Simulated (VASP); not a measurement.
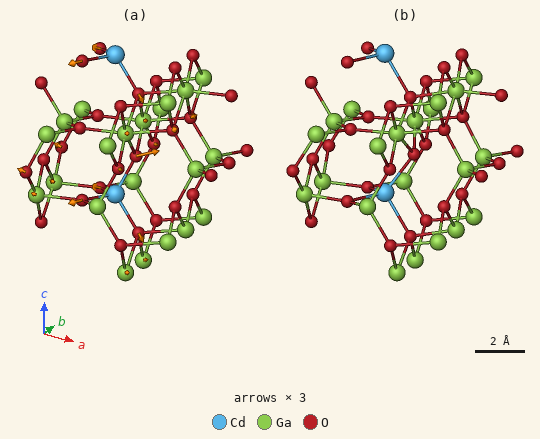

The structure of a defect cell of composition CdGa₃₁O₄₈ before (left) and after (right) a relaxation, at one scale. The orange arrows give the displacements, 3 times their true length.

Style: ball-and-stick. Shown: the atoms within 5.0 Å of the atom that moves most (axes of the cell of the calculation (origin shifted)), slightly off an axis.

The run lets the atoms move in a fixed cell.

All numbers below come from VASP 6.6.1, Kohn-Sham DFT of a periodic cell, PBE, VASP PAW PBE potentials, recommended.

The input:
```
ALGO = Normal ; EDIFF = 1E-7
EDIFFG = -0.02 ; ENCUT = 500
GGA = PE ; IBRION = 2
ISIF = 2 ; ISMEAR = 0
ISPIN = 2 ; LASPH = True
LCHARG = False ; LORBIT = 11
LREAL = False ; LWAVE = False
MAGMOM = 0.5 0 0 0 0 0 0 0 0 0 0 0 0 0 0 0 0 0 0 0 0 0 0 0 0 0 0 0 0 0 0 0 0 0 0 0 0 0 0 0 0 0 0 0 0 0 0 0 0 0 0 0 0 0 0 0 0 0 0 0 0 0 0 0 0 0 0 0 0 0 0 0 0 0 0 0 0 0 0 0 ; NELM = 60
NSW = 40 ; NUPDOWN = 1
PREC = Accurate ; SIGMA = 0.02
```

Command:
```bash
cat potpaw_PBE.64/Cd/POTCAR potpaw_PBE.64/Ga_d/POTCAR potpaw_PBE.64/O/POTCAR > POTCAR
mpirun -np 8 vasp_std > vasp.out
```

Question: Summarise the run.

Answer: The run was cut off at its time limit before the relaxation converged, so the last structure is only a point on the way. After 22 geometry steps the energy has fallen by 2.810 eV per cell of the calculation. The largest force component goes from 6.2 to 0.022 eV/Å. An O atom moves most: 0.35 Å along [1 0 1]. Largest moves by element: O 0.35 Å, Ga 0.09 Å, Cd 0.06 Å. The cell doesn't change. Some distances before and after: Cd–O 1.832 → 2.078 Å, Cd–O 1.863 → 2.085 Å, Cd–O 1.835 → 2.056 Å, Ga–O 2.074 → 1.998 Å. Among the angles between lasting bonds that change: Ga–O–Ga 123.8° → 135.8°, Cd–O–Ga 121.8° → 110.8°, O–Cd–O 119.6° → 111.9°.

Limits of the set-up: the periodic images lie only 5.8 Å apart, so the values are limited by the cell's size.

Run time: the PBE relaxation behind this (80 atoms in its input) was stopped at its time limit after 2.3 h of wall time on 8 MPI ranks of AMD EPYC 9R45 (Zen 5). The host was shared, so the time is rough.
